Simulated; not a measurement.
# Which axis? Three views of SrLiH₃

SrLiH₃ in the tetragonal space group P4/mbm; a = 6.255 Å and c = 4.436 Å. Cell and atoms were relaxed with PBEsol.

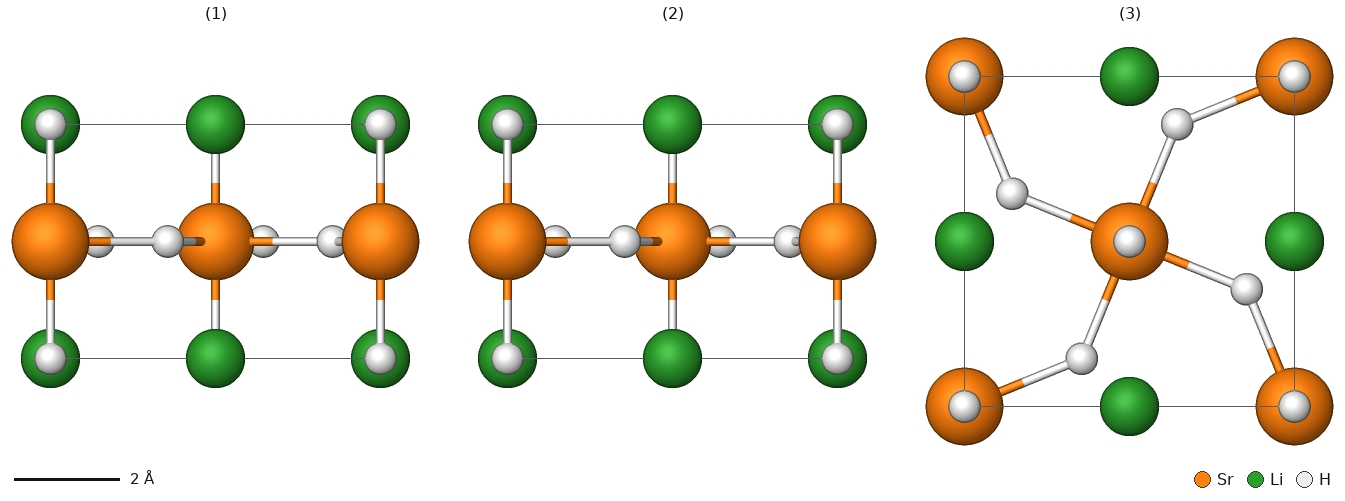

**Which panel looks down c?** Panel (3). Down c the outline of a tetragonal cell is a square, 6.26 Å on a side. The other two show rectangles of 6.26 by 4.44 Å.

Atoms that lie behind one another merge in such a view: the 27 balls drawn show at 13 places down a, 13 places down b and 13 places down c.

The structure was constructed for the calculation and doesn't come from an experiment.

Run time: 6.4 s on 8 threads of Arm Neoverse V2, shared host (cell relaxation, PBEsol, SrLiH3, 10 atoms, k-mesh 6×4×4, cutoff 420 eV).
